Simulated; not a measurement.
**CH3BFInO: density, localisation and related maps**

Input file:

```
crystal:
  periodic: [false, false, false]
  atoms:
    - {symbol: C, position_ang: [-0.889723, -0.425101, 0.848061]}
    - {symbol: B, position_ang: [-0.663043, 0.487831, -0.412361]}
    - {symbol: F, position_ang: [-0.048072, 1.702744, -0.182176]}
    - {symbol: In, position_ang: [-0.547756, 1.672525, -3.126868]}
    - {symbol: O, position_ang: [-0.999013, 0.214633, -1.664203]}
    - {symbol: H, position_ang: [0.070887, -0.641942, 1.343739]}
    - {symbol: H, position_ang: [-1.377360, -1.374829, 0.591222]}
    - {symbol: H, position_ang: [-1.507346, 0.099524, 1.595682]}
basis:
  gaussian: {orbitals: def2-TZVPD}
hamiltonian: {xc: pbe0}
output: {forces: true, orbitals: {seedname: orbitals}}
```

Launched as:

```sh
dft run input.yaml --threads 2 --pin off --max-ram 4350MiB --events-out events.jsonl --progress --plain --runs-dir runs
```

Geometry: PBE0-D3(BJ)/def2-SVP; core potentials replace the inner electrons of In.

The calculation used isolated molecule in a Gaussian basis; Kohn-Sham density functional theory, functional PBE0.

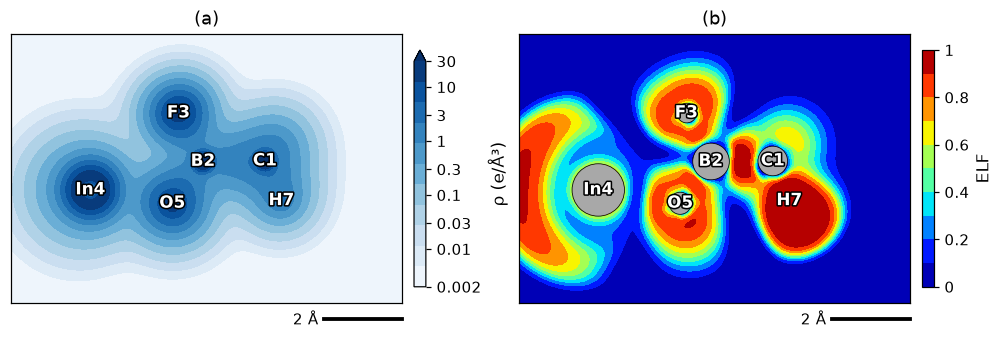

Figure 1. (a) electron density; (b) electron localisation function on the plane of atoms F3, B2 and O5. Grey discs cover the atomic cores in the ELF map.

**Describe what can be read from this map.**

- The plane passes through C, B, F, In, O and H nuclei.
- B–O (1.32 Å): ρ at the midpoint is about 2.3 e/Å³; the ELF peaks at about 0.85 between the atoms (a short, strongly polar bond).
- B–F (1.38 Å): ρ at the midpoint is about 1.9 e/Å³; the ELF peaks at about 0.85 between the atoms; a shared but strongly polarised pair.
- C–B (1.57 Å): ρ at the midpoint is about 1.4 e/Å³; the ELF peaks at about 1 between the atoms, as expected for a shared electron pair.
- In–O (2.11 Å): ρ is about 0.58 e/Å³ halfway; the ELF peaks at about 0.85 in the valence shell of O, 0.6 Å from its nucleus, and drops to about 0.15 between the two atoms.
- C–H (1.10 Å): the density is about 1.9 e/Å³ at the midpoint; the ELF climbs to about 1 towards the hydrogen, as it does in any bond to H (an ordinary covalent bond to hydrogen).
- The ELF also peaks beside O5 and F3, away from the bonds: lone-pair regions.

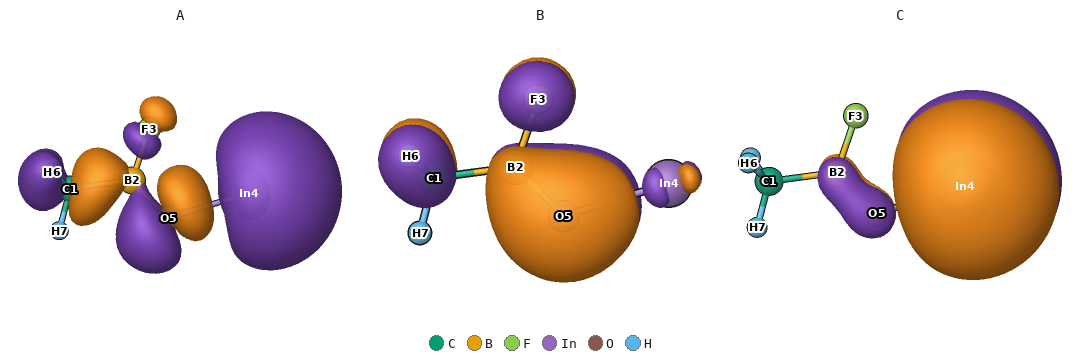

Figure 2. Three frontier orbitals at ±0.06 Å⁻³ᐟ² (orange and purple are the two phases), in no order.

**Which picture is the HOMO−1, the HOMO and the LUMO?**

B is the HOMO−1 (−8.95 eV). Its weight (Hirshfeld) is mainly on O5 (about 70 %), B2 (about 10 %) and F3 (about 5 %); largely a lone pair of O5. A is the HOMO (−7.13 eV). It lies mainly on In4 (about 55 %), O5 (about 30 %) and C1 (about 5 %). C is the LUMO (−1.71 eV). It lies mainly on In4 (about 95 %).

**What is the HOMO–LUMO gap?**

5.42 eV between the orbital energies.

Time and hardware: the run behind this (8 atoms in its input) took 9.9 s of wall time on 2 threads of Arm Neoverse V1. The host was shared, and the program was a development build.
